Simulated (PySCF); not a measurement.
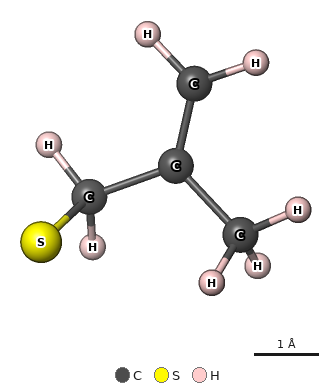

Starting structure of C₄H₇S (charge −1). Style: ball-and-stick. Shown at a tilt.

The start comes from GFN2-xTB.

All numbers below come from PySCF, PBE0-D3(BJ)/def2-SVP geometry optimisation, gas phase.

```xyz
12

C    -0.1303    1.5299   -0.3201
C    -0.0321    0.2502    0.0280
C    -1.2128   -0.6752   -0.0086
C     1.2537   -0.3920    0.4036
S     1.7868   -1.4200   -1.0062
H    -1.0548    1.9585   -0.6819
H     0.7217    2.1909   -0.2985
H    -0.9311   -1.5722   -0.5581
H    -2.0747   -0.2114   -0.4883
H    -1.4894   -0.9717    1.0070
H     2.0291    0.3540    0.6149
H     1.1350   -1.0416    1.2821
```

Q: Where does the relaxation end?

A: Over 6 geometry steps the energy falls by 8.86 kJ/mol. Largest force component: 0.66 eV/Å at the start, 0.018 eV/Å at the end. The atom that moves furthest after the best rigid fit is S5 (0.33 Å). By element the largest moves are S 0.33 Å, H 0.24 Å, C 0.07 Å. Among the contacts that change: C2–C4 1.486 → 1.506 Å, C1–H6 1.081 → 1.097 Å, C3–H8 1.089 → 1.104 Å, C1–C2 1.330 → 1.343 Å. Among the angles between lasting bonds that change: C2–C4–S5 107.5° → 112.5°, C2–C4–H12 111.4° → 107.2°, C2–C4–H11 111.5° → 107.9°. The run took roughly 26 core-seconds on a shared host.

The structure at the end:

```xyz
12

C    -0.1480    1.5597   -0.2615
C    -0.0347    0.2466   -0.0014
C    -1.2121   -0.6783   -0.0691
C     1.2749   -0.4091    0.3509
S     1.7496   -1.7054   -0.8394
H    -1.1032    2.0071   -0.5618
H     0.7259    2.2195   -0.2214
H    -0.8984   -1.5409   -0.6827
H    -2.1104   -0.1953   -0.4855
H    -1.4537   -1.0643    0.9390
H     2.0434    0.3863    0.4282
H     1.1680   -0.8266    1.3786
```

After the run, drawn alike:

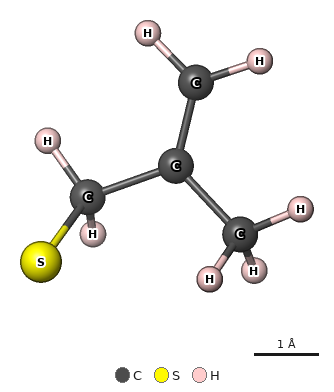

Limits of the set-up: the basis has no diffuse functions, which an anion needs.
